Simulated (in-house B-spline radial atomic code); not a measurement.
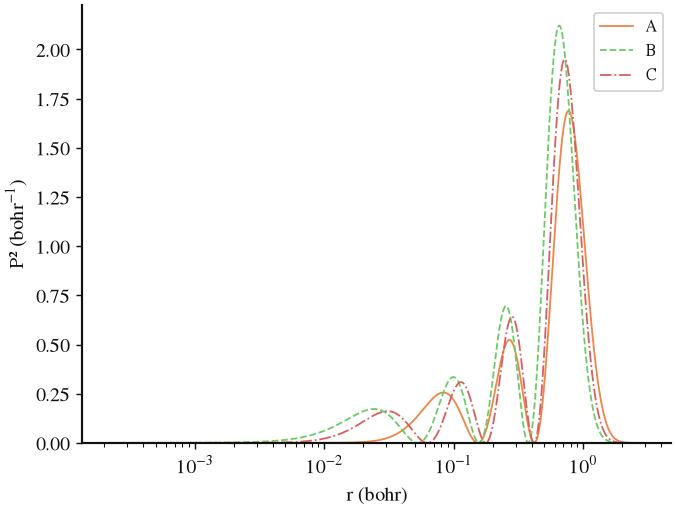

The uranium ion U¹⁴⁺ in the configuration [Xe] 4f14 5d10. Level of theory: Dirac-Hartree-Fock, average of configuration, Fermi nucleus, basis-set limit. Computed with an in-house B-spline radial code.

The plot shows the radial probability densities P² (large components) of 5p3/2, 5p1/2 and 5d3/2.

Question: Which curve belongs to which orbital?

Answer: A is 5d3/2; B is 5p1/2; C is 5p3/2. 5p1/2: outer maximum at 0.653 bohr, ⟨r⟩ = 0.691 bohr, 3 nodes, eigenvalue −495.5 eV; 5p3/2: outer maximum at 0.718 bohr, ⟨r⟩ = 0.759 bohr, 3 nodes, eigenvalue −438.2 eV; 5d3/2: outer maximum at 0.769 bohr, ⟨r⟩ = 0.829 bohr, 2 nodes, eigenvalue −333.4 eV.

Timing: a run of the calculation behind this took 1.2 s on one thread (processor not recorded).
